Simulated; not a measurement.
# 2H-WTe₂ 3 layers, 2H (AA'): how its atoms lie

2H-WTe₂ 3 layers, 2H (AA'); a = 3.503 Å in the plane. Cell and atoms were relaxed with PBE with D3(BJ) dispersion.

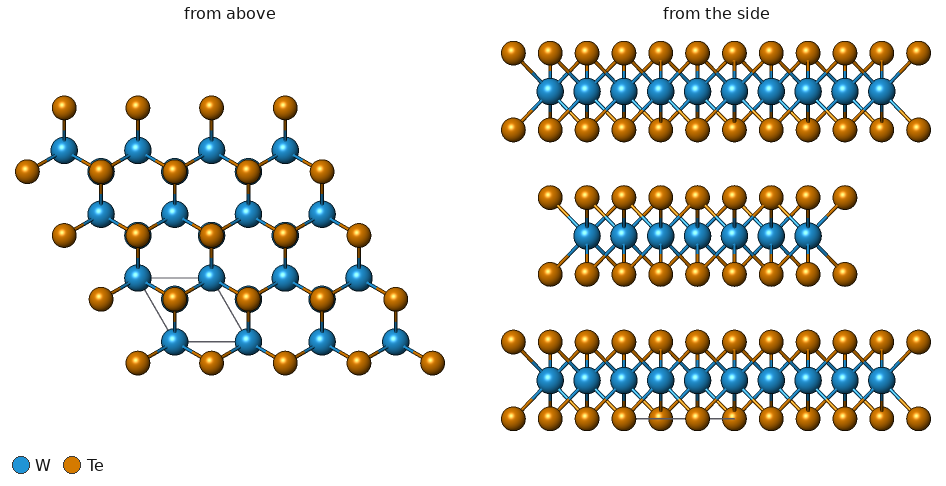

Three layers lie on one another. The gap between them, from the highest nuclei of one to the lowest of the next, measures 3.22 Å, and no bonds cross it. The closest atoms on its two sides are 3.80 Å apart. Around each W lie six Te, at the corners of a trigonal prism, 2.72–2.73 Å away. Seen from above, the lower neighbours of W hide right under the upper ones, as in any trigonal prism that stands upright.

Measured cost: 3.4 min on 4 threads of Intel Xeon Platinum 8375C at 2.90GHz (Ice Lake), shared host (cell relaxation, PBE-D3(BJ), Te2W, 9 atoms, k-mesh 12×12×1, cutoff 420 eV).
